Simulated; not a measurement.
# K on Al(100): change of the work function, part 2 of 4

How does K on the hollow site change the work function of Al(100) as the layer fills?

Plane-wave DFT, PBE, built-in PAW.

So far, work function, upper face (eV): step 2 (the clean slab) 4.29.

### 3. Adsorbate added, k-mesh 4×4×1, coverage 0.111 ML

System of this step: KAl36 (K/Al(100)). The cell holds 37 atoms: 36 Al and 1 K. Its edges and angles: a = 8.591 Å, b = 8.591 Å, c = 26.738 Å, α = 90.0°, β = 90.0°, γ = 90.0°. Vacuum lies along c.

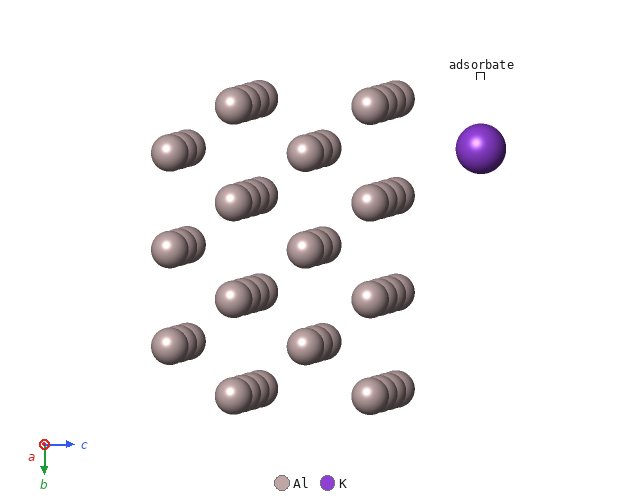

The cell of this step (aluminium light grey, potassium purple). Some periodic images of atoms are drawn too.

The clean slab as it ended is repeated in the plane and the adsorbate is set on one face; the cell's size fixes the coverage, and the k-mesh shrinks with it to keep the sampling density about even. Adsorbate and upper layers relax, since the dipole depends on the height.

The input, input.yaml:

```yaml
crystal:
  lattice:
    - [8.5913473914, 0.0, 0.0]
    - [0.0, 8.5913473914, 0.0]
    - [0.0, 0.0, 26.7384886602]
  atoms:
    - { symbol: Al, position: [0.1666666667, 0.1666666667, 0.3365934445] }
    - { symbol: Al, position: [0.0, 0.0, 0.4123269695] }
    - { symbol: Al, position: [0.1666666667, 0.1666666667, 0.4874745338] }
    - { symbol: Al, position: [0.0, 0.0, 0.5642013034] }
    - { symbol: Al, position: [0.1666666667, 0.5, 0.3365934445] }
    - { symbol: Al, position: [0.0, 0.3333333333, 0.4123269695] }
    - { symbol: Al, position: [0.1666666667, 0.5, 0.4874745338] }
    - { symbol: Al, position: [0.0, 0.3333333333, 0.5642013034] }
    - { symbol: Al, position: [0.1666666667, 0.8333333333, 0.3365934445] }
    - { symbol: Al, position: [0.0, 0.6666666667, 0.4123269695] }
    - { symbol: Al, position: [0.1666666667, 0.8333333333, 0.4874745338] }
    - { symbol: Al, position: [0.0, 0.6666666667, 0.5642013034] }
    - { symbol: Al, position: [0.5, 0.1666666667, 0.3365934445] }
    - { symbol: Al, position: [0.3333333333, 0.0, 0.4123269695] }
    - { symbol: Al, position: [0.5, 0.1666666667, 0.4874745338] }
    - { symbol: Al, position: [0.3333333333, 0.0, 0.5642013034] }
    - { symbol: Al, position: [0.5, 0.5, 0.3365934445] }
    - { symbol: Al, position: [0.3333333333, 0.3333333333, 0.4123269695] }
    - { symbol: Al, position: [0.5, 0.5, 0.4874745338] }
    - { symbol: Al, position: [0.3333333333, 0.3333333333, 0.5642013034] }
    - { symbol: Al, position: [0.5, 0.8333333333, 0.3365934445] }
    - { symbol: Al, position: [0.3333333333, 0.6666666667, 0.4123269695] }
    - { symbol: Al, position: [0.5, 0.8333333333, 0.4874745338] }
    - { symbol: Al, position: [0.3333333333, 0.6666666667, 0.5642013034] }
    - { symbol: Al, position: [0.8333333333, 0.1666666667, 0.3365934445] }
    - { symbol: Al, position: [0.6666666667, 0.0, 0.4123269695] }
    - { symbol: Al, position: [0.8333333333, 0.1666666667, 0.4874745338] }
    - { symbol: Al, position: [0.6666666667, 0.0, 0.5642013034] }
    - { symbol: Al, position: [0.8333333333, 0.5, 0.3365934445] }
    - { symbol: Al, position: [0.6666666667, 0.3333333333, 0.4123269695] }
    - { symbol: Al, position: [0.8333333333, 0.5, 0.4874745338] }
    - { symbol: Al, position: [0.6666666667, 0.3333333333, 0.5642013034] }
    - { symbol: Al, position: [0.8333333333, 0.8333333333, 0.3365934445] }
    - { symbol: Al, position: [0.6666666667, 0.6666666667, 0.4123269695] }
    - { symbol: Al, position: [0.8333333333, 0.8333333333, 0.4874745338] }
    - { symbol: Al, position: [0.6666666667, 0.6666666667, 0.5642013034] }
    - { symbol: K, position: [0.1666666667, 0.1666666667, 0.6634065555] }
kpoints:
  mp_grid: { grid: [4, 4, 1] }
hamiltonian:
  xc: pbe
scf:
  occupations: { method: fermi_dirac, width: 0.1 }
  convergence: { dr2_threshold: 1.0e-08 }
efield:
  axis: 3
  dipole_correction: true
  ramp_position: 0.97
  ramp_width: 0.06
relax:
  f_tol: 0.02
  max_steps: 60
  constraints:
    - { sites: [0, 1, 4, 5, 8, 9, 12, 13, 16, 17, 20, 21, 24, 25, 28, 29, 32, 33] }
output:
  write_potential: true
  write_density: true
  volumetric_format: npy
```

Command:

```bash
$ dft run input.yaml --threads 2 --pin off --max-ram 4096MiB --backend cpu --events-out ev --progress --plain --runs-dir out
```

Numbers of over 12 decimals in the logs are rounded to 6 here.

The program printed:

```text
[...]
Crystal: 37 atoms, lattice volume = 1973.601 Å³
Basis set: ecut = 420 eV, 38593 PW (Γ), exchange–correlation on 120×120×360 points (8 copies of the dense FFT grid, shifted against one another)
Bands: 96, of which v1, the nominal top of the filled ones, is band 59 counted from 1 (58 counted from 0)
Symmetry: 8 space group operations
[...]
k-points: 6 of 16
[...]
SCF iter   1: F=—  HF=-20880.172798 eV  |F-HF|=—  |Δ(HF+E_count)|=         —  Δρ=1.14e-3  dr2=3.79e-1  ethr=1.77e-3  p=0.741 e·Å  D=6.79e-2 V/Å  ΔV_dip=-1.82 eV  dr2_dipole=7.37e-2  V_vac-E_F(+/−)=2.34/4.16 eV  ⟨swp⟩=19.0  Hψ=4759  notcnv=0  defer=3
[...]
SCF iter   8: F=-20880.158863 eV  HF=-20880.158863 eV  |F-HF|=5.01e-9  |Δ(HF+E_count)|=   6.31e-8  Δρ=2.79e-7  dr2=3.57e-9  ethr=8.55e-12  p=0.907 e·Å  D=8.31e-2 V/Å  ΔV_dip=-2.22 eV  dr2_dipole=1.19e-12  V_vac-E_F(+/−)=2.08/4.31 eV  ⟨swp⟩=10.3  Hψ=3887  notcnv=0
SCF 1 converged in 8 iterations: F = -20880.158863 eV  dr2 = 3.57e-9
[...]
relax step   1: F+E_penalty+E_count = -20880.15886290 eV  Δ(F+E_penalty+E_count) = +0.000e0 eV  max|allowed force component| = 5.058e-1 eV/Å  Δτ_max = 0.0000 Å  (8 SCF iters, accepted)
[...]
SCF iter   7: F=-20880.205741 eV  HF=-20880.205741 eV  |F-HF|=1.73e-8  |Δ(HF+E_count)|=   7.89e-8  Δρ=4.37e-7  dr2=7.04e-9  ethr=8.55e-12  p=0.941 e·Å  D=8.63e-2 V/Å  ΔV_dip=-2.31 eV  dr2_dipole=8.90e-11  V_vac-E_F(+/−)=2.00/4.31 eV  ⟨swp⟩=10.5  Hψ=4088  notcnv=0
SCF 2 converged in 7 iterations: F = -20880.205741 eV  dr2 = 7.04e-9
relax step   2: F+E_penalty+E_count = -20880.20574094 eV  Δ(F+E_penalty+E_count) = -4.688e-2 eV  max|allowed force component| = 2.265e-1 eV/Å  Δτ_max = 0.0534 Å  (7 SCF iters, accepted)
SCF iter   1: F=—  HF=-20880.215316 eV  |F-HF|=—  |Δ(HF+E_count)|=         —  Δρ=3.20e-4  dr2=1.55e-2  ethr=1.38e-4  p=0.941 e·Å  D=8.63e-2 V/Å  ΔV_dip=-2.31 eV  dr2_dipole=5.69e-3  V_vac-E_F(+/−)=1.99/4.30 eV  ⟨swp⟩=4.3  Hψ=1563  notcnv=0  defer=16
[...]
SCF iter   7: F=-20880.216198 eV  HF=-20880.216198 eV  |F-HF|=6.41e-9  |Δ(HF+E_count)|=   4.71e-8  Δρ=3.54e-7  dr2=4.18e-9  ethr=8.55e-12  p=0.982 e·Å  D=9.00e-2 V/Å  ΔV_dip=-2.41 eV  dr2_dipole=7.32e-11  V_vac-E_F(+/−)=1.90/4.31 eV  ⟨swp⟩=10.7  Hψ=3918  notcnv=0
SCF 3 converged in 7 iterations: F = -20880.216198 eV  dr2 = 4.18e-9
relax step   3: F+E_penalty+E_count = -20880.21619798 eV  Δ(F+E_penalty+E_count) = -1.046e-2 eV  max|allowed force component| = 2.819e-2 eV/Å  Δτ_max = 0.0804 Å  (7 SCF iters, accepted)
SCF iter   1: F=—  HF=-20880.214894 eV  |F-HF|=—  |Δ(HF+E_count)|=         —  Δρ=5.09e-5  dr2=2.93e-4  ethr=2.79e-6  p=0.982 e·Å  D=9.00e-2 V/Å  ΔV_dip=-2.41 eV  dr2_dipole=8.64e-6  V_vac-E_F(+/−)=1.90/4.30 eV  ⟨swp⟩=2.8  Hψ=1187  notcnv=0  defer=15
[...]
SCF iter   6: F=-20880.216452 eV  HF=-20880.216452 eV  |F-HF|=3.24e-9  |Δ(HF+E_count)|=   1.68e-8  Δρ=1.56e-7  dr2=1.24e-9  ethr=8.55e-12  p=0.988 e·Å  D=9.06e-2 V/Å  ΔV_dip=-2.42 eV  dr2_dipole=1.87e-10  V_vac-E_F(+/−)=1.88/4.31 eV  ⟨swp⟩=9.5  Hψ=3490  notcnv=0
SCF 4 converged in 6 iterations: F = -20880.216452 eV  dr2 = 1.24e-9
relax step   4: F+E_penalty+E_count = -20880.21645225 eV  Δ(F+E_penalty+E_count) = -2.543e-4 eV  max|allowed force component| = 2.471e-3 eV/Å  Δτ_max = 0.0099 Å  (6 SCF iters, accepted)
NSCF: frozen V_eff on 6 k-points
the band table was solved once a step of the walk had ended and its energy, with any forces and stress, was formed, with the checks that follow a solve (4000 applications of the Hamiltonian). They found nothing against the state; the energy, forces and stress were not computed again (output.eigenvalues in the input reference)
[...]
SCF converged after 6 iterations
Free energy (F): -20880.216452 eV
[...]
Internal energy: -20879.663457 eV  (E = F + TS)
E sigma→0 (E₀):  -20879.939955 eV
Entropy (-TS):   -0.552995 eV (-14.946 meV/atom)
Fermi energy:    0.393206 eV
Dipole field:    D = 0.090553 V/Å  (p = 0.987642 e·Å, saw-weighted, corrected)
Work function:   Φ+ = 1.8841 eV   Φ− = 4.3053 eV
[...]
--- Forces (eV/Å), atoms counted from 1 ---
  atom   1  Al    -0.00000000    -0.00000000    -0.04671677
  atom   2  Al    -0.01263593    -0.01263593     0.07191360
  atom   3  Al    -0.00000000     0.00000000    -0.00247117
  atom   4  Al    -0.00034034    -0.00034034     0.00070643
  atom   5  Al    -0.00000000     0.00784091    -0.05872194
  atom   6  Al    -0.01263593     0.01263593     0.07191360
  atom   7  Al    -0.00000000     0.00020203    -0.00068821
  atom   8  Al    -0.00034034     0.00034034     0.00070643
  atom   9  Al    -0.00000000    -0.00784091    -0.05872194
  atom  10  Al    -0.01260827     0.00000000     0.05584852
  atom  11  Al    -0.00000000    -0.00020203    -0.00068821
  atom  12  Al    -0.00071472     0.00000000     0.00031020
  atom  13  Al     0.00784091     0.00000000    -0.05872194
  atom  14  Al     0.01263593    -0.01263593     0.07191360
  atom  15  Al     0.00020203     0.00000000    -0.00068821
  atom  16  Al     0.00034034    -0.00034034     0.00070643
  atom  17  Al     0.00253334     0.00253334    -0.06379219
  atom  18  Al     0.01263593     0.01263593     0.07191360
  atom  19  Al    -0.00001163    -0.00001163    -0.00059225
  atom  20  Al     0.00034034     0.00034034     0.00070643
  atom  21  Al     0.00253334    -0.00253334    -0.06379219
  atom  22  Al     0.01260827     0.00000000     0.05584852
  atom  23  Al    -0.00001163     0.00001163    -0.00059225
  atom  24  Al     0.00071472     0.00000000     0.00031020
  atom  25  Al    -0.00784091     0.00000000    -0.05872194
  atom  26  Al     0.00000000    -0.01260827     0.05584852
  atom  27  Al    -0.00020203     0.00000000    -0.00068821
  atom  28  Al     0.00000000    -0.00071472     0.00031020
  atom  29  Al    -0.00253334     0.00253334    -0.06379219
  atom  30  Al     0.00000000     0.01260827     0.05584852
  atom  31  Al     0.00001163    -0.00001163    -0.00059225
  atom  32  Al     0.00000000     0.00071472     0.00031020
  atom  33  Al    -0.00253334    -0.00253334    -0.06379219
  atom  34  Al     0.00000000     0.00000000     0.02651578
  atom  35  Al     0.00001163     0.00001163    -0.00059225
  atom  36  Al     0.00000000     0.00000000     0.00057871
  atom  37  K      0.00000000     0.00000000     0.00216285
  max |Σ_I F_I| component: 6.03e-6 eV/Å
--- Band table (eV; the first three rows and the last of 6) ---
  k-point 0: bands = [... 55 lower, 0.1163, 0.1332, 0.1704, 0.1835, 0.1835, 0.2125, 0.3073, 0.3075, ... 33 higher]
  k-point 1: bands = [... 55 lower, -0.1581, 0.2856, 0.3043, 0.6483, 0.6549, 0.8327, 0.8384, 0.8836, ... 33 higher]
  k-point 2: bands = [... 55 lower, -0.5143, 0.3157, 0.3840, 0.5911, 0.6274, 0.6633, 0.6728, 1.3570, ... 33 higher]
  k-point 5: bands = [... 55 lower, 0.6807, 0.7294, 0.7294, 0.7922, 0.8304, 0.8427, 0.8437, 0.8558, ... 33 higher]
--- Relaxed structure (4 steps of the walk, 4 accepted, 0 SCFs on fresh bases) ---
  F+E_penalty+E_count = -20880.21645225 eV   max|allowed force component| = 2.471e-3 eV/Å
  atoms:
    - { symbol: Al, position: [0.166667, 0.166667, 0.336593] }
    - { symbol: Al, position: [1.6666659794015235e-11, 1.6666659794015235e-11, 0.412327] }
    - { symbol: Al, position: [0.166667, 0.166667, 0.487604] }
    - { symbol: Al, position: [-0.00174649, -0.00174649, 0.562778] }
    - { symbol: Al, position: [0.166667, 0.500000, 0.336593] }
    - { symbol: Al, position: [1.6666659794015235e-11, 0.333333, 0.412327] }
    - { symbol: Al, position: [0.166667, 0.500628, 0.487563] }
    - { symbol: Al, position: [-0.00174649, 0.335080, 0.562778] }
    - { symbol: Al, position: [0.166667, 0.833333, 0.336593] }
    - { symbol: Al, position: [1.6666659794015235e-11, 0.666667, 0.412327] }
    - { symbol: Al, position: [0.166667, 0.832706, 0.487563] }
    - { symbol: Al, position: [-1.1992354415486432e-5, 0.666667, 0.564589] }
    - { symbol: Al, position: [0.500000, 0.166667, 0.336593] }
    - { symbol: Al, position: [0.333333, 1.6666659794015235e-11, 0.412327] }
    - { symbol: Al, position: [0.500628, 0.166667, 0.487563] }
    - { symbol: Al, position: [0.335080, -0.00174649, 0.562778] }
    - { symbol: Al, position: [0.500000, 0.500000, 0.336593] }
    - { symbol: Al, position: [0.333333, 0.333333, 0.412327] }
    - { symbol: Al, position: [0.500638, 0.500638, 0.487677] }
    - { symbol: Al, position: [0.335080, 0.335080, 0.562778] }
    - { symbol: Al, position: [0.500000, 0.833333, 0.336593] }
    - { symbol: Al, position: [0.333333, 0.666667, 0.412327] }
    - { symbol: Al, position: [0.500638, 0.832695, 0.487677] }
    - { symbol: Al, position: [0.333345, 0.666667, 0.564589] }
    - { symbol: Al, position: [0.833333, 0.166667, 0.336593] }
    - { symbol: Al, position: [0.666667, 1.6666659794015235e-11, 0.412327] }
    - { symbol: Al, position: [0.832706, 0.166667, 0.487563] }
    - { symbol: Al, position: [0.666667, -1.1992354415486684e-5, 0.564589] }
    - { symbol: Al, position: [0.833333, 0.500000, 0.336593] }
    - { symbol: Al, position: [0.666667, 0.333333, 0.412327] }
    - { symbol: Al, position: [0.832695, 0.500638, 0.487677] }
    - { symbol: Al, position: [0.666667, 0.333345, 0.564589] }
    - { symbol: Al, position: [0.833333, 0.833333, 0.336593] }
    - { symbol: Al, position: [0.666667, 0.666667, 0.412327] }
    - { symbol: Al, position: [0.832695, 0.832695, 0.487677] }
    - { symbol: Al, position: [0.666667, 0.666667, 0.564656] }
    - { symbol: K, position: [0.166667, 0.166667, 0.668780] }
```

Run time: 4.1 min. Hardware: 2 threads of Arm Neoverse V1, shared host; peak memory 2.5 GiB; 7.8 min of CPU time.

Relaxation path:

```tsv
step	energy less that of the first step (eV)	largest force component (eV/Å)
1	0.0000	0.5058
2	-0.0469	0.2265
3	-0.0573	0.0282
4	-0.0576	0.0025
```

Forces are held to the 8 operations that the run works with; a distortion that breaks them can't arise in this run.

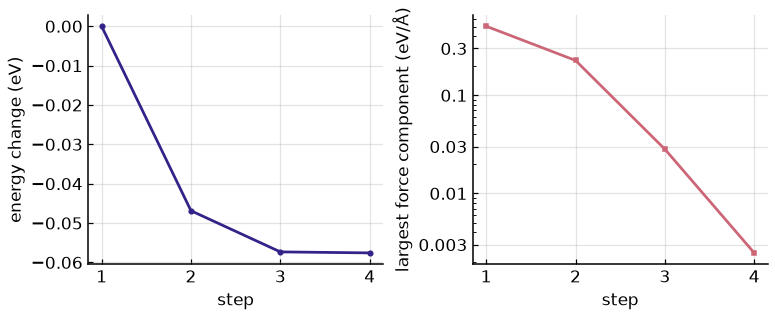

Energy and largest force along the relaxation.

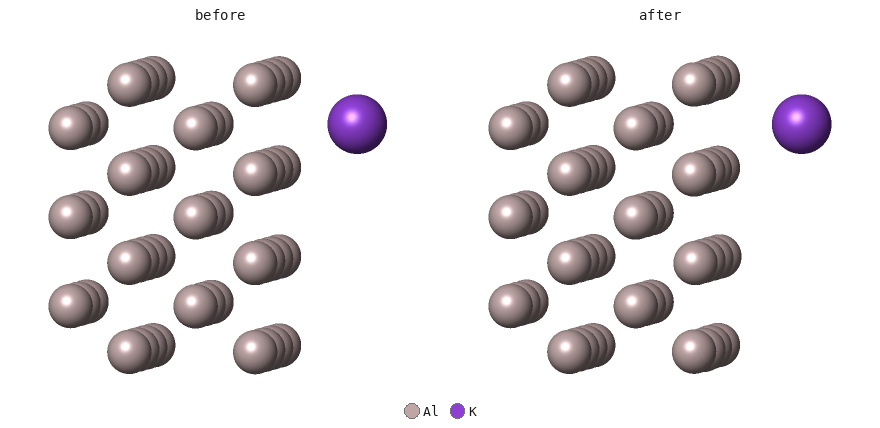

Before and after, at one scale.

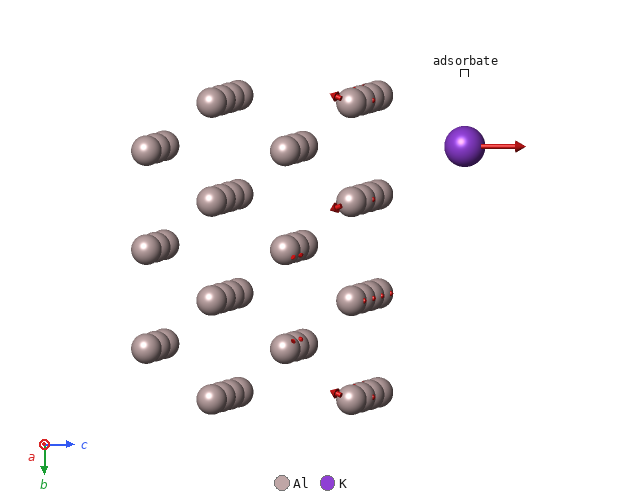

Displacements in the relaxation, exaggerated; the longest in the cell stands for 0.14 Å. Some periodic images of atoms are drawn too.

The atoms that moved most (Å):

```tsv
atom	dx	dy	dz	length
K37	0.000	0.000	0.144	0.144
Al4	-0.015	-0.015	-0.038	0.044
Al8	-0.015	0.015	-0.038	0.044
Al16	0.015	-0.015	-0.038	0.044
Al20	0.015	0.015	-0.038	0.044
Al36	0.000	0.000	0.012	0.012
Al28	0.000	0.000	0.010	0.010
Al12	0.000	0.000	0.010	0.010
```

The relaxed structure:

```xyz
37
Lattice="8.5913 0.0000 0.0000 0.0000 8.5913 0.0000 0.0000 0.0000 26.7385" Properties=species:S:1:pos:R:3
Al    1.4319    1.4319    9.0000
Al    0.0000    0.0000   11.0250
Al    1.4319    1.4319   13.0378
Al   -0.0150   -0.0150   15.0478
Al    1.4319    4.2957    9.0000
Al    0.0000    2.8638   11.0250
Al    1.4319    4.3011   13.0367
Al   -0.0150    2.8788   15.0478
Al    1.4319    7.1595    9.0000
Al    0.0000    5.7276   11.0250
Al    1.4319    7.1541   13.0367
Al   -0.0001    5.7276   15.0963
Al    4.2957    1.4319    9.0000
Al    2.8638    0.0000   11.0250
Al    4.3011    1.4319   13.0367
Al    2.8788   -0.0150   15.0478
Al    4.2957    4.2957    9.0000
Al    2.8638    2.8638   11.0250
Al    4.3012    4.3012   13.0397
Al    2.8788    2.8788   15.0478
Al    4.2957    7.1595    9.0000
Al    2.8638    5.7276   11.0250
Al    4.3012    7.1540   13.0397
Al    2.8639    5.7276   15.0963
Al    7.1595    1.4319    9.0000
Al    5.7276    0.0000   11.0250
Al    7.1541    1.4319   13.0367
Al    5.7276   -0.0001   15.0963
Al    7.1595    4.2957    9.0000
Al    5.7276    2.8638   11.0250
Al    7.1540    4.3012   13.0397
Al    5.7276    2.8639   15.0963
Al    7.1595    7.1595    9.0000
Al    5.7276    5.7276   11.0250
Al    7.1540    7.1540   13.0397
Al    5.7276    5.7276   15.0981
K     1.4319    1.4319   17.8822
```

This step gave:

| Item | Value |
| --- | --- |
| energy at zero smearing | -20879.9400 eV |
| work function, upper face | 1.884 eV |
| work function, lower face | 4.305 eV |
| dipole along the normal | 0.9876 e·Å |
| step between the vacuum levels | -2.421 eV |

Running mean over 2.025 Å of the planar mean; the ramp of the sawtooth is left out. Table of electron's electrostatic potential energy less the Fermi level by z:

```tsv
z (Å)	electron's electrostatic potential energy less the Fermi level (eV)
4	4.31
5	4.30
6	4.24
7	3.51
8	-0.513
9	-4.17
10	-4.55
11	-4.58
12	-4.60
13	-4.57
14	-4.52
15	-4.26
16	-1.11
17	1.89
18	1.55
19	1.61
20	1.87
21	1.88
22	1.88
23	1.88
```

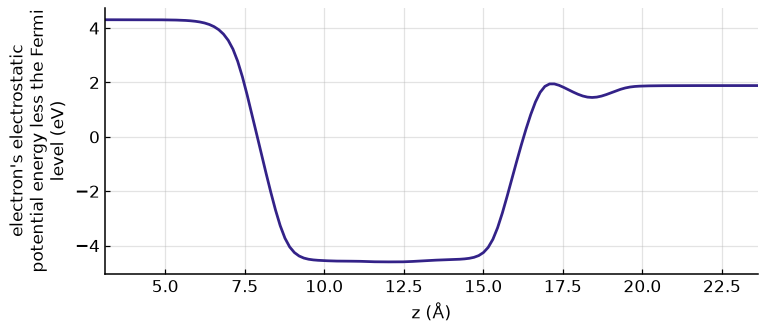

Electron's electrostatic potential energy less the Fermi level, plotted against z.

The relaxation took 4 steps and lowered the energy by 0.058 eV; the largest force on the free atoms ends at 0.0025 eV/Å.

The covered face has 1.88 eV, -2.41 eV against the clean one; the bare back face has moved by +0.00 eV, a measure of how thin the slab is.

(Continued in part 3 of 4.)

[Logs are printed without paths, hosts, clocks, repeated set-up lines and the standing remarks that a program may print on its own settings, such as how far it seeks lower states.]

[Hosts, paths, dates, database ids (printed as entryN), source tags and the programs' standing remarks are cut or masked in the printed files.]

[Maps of the electrostatic potential energy from the program leave out the sawtooth potential of an applied field or a dipole correction, so their vacuum need not be flat; planar profiles and work functions include it.]
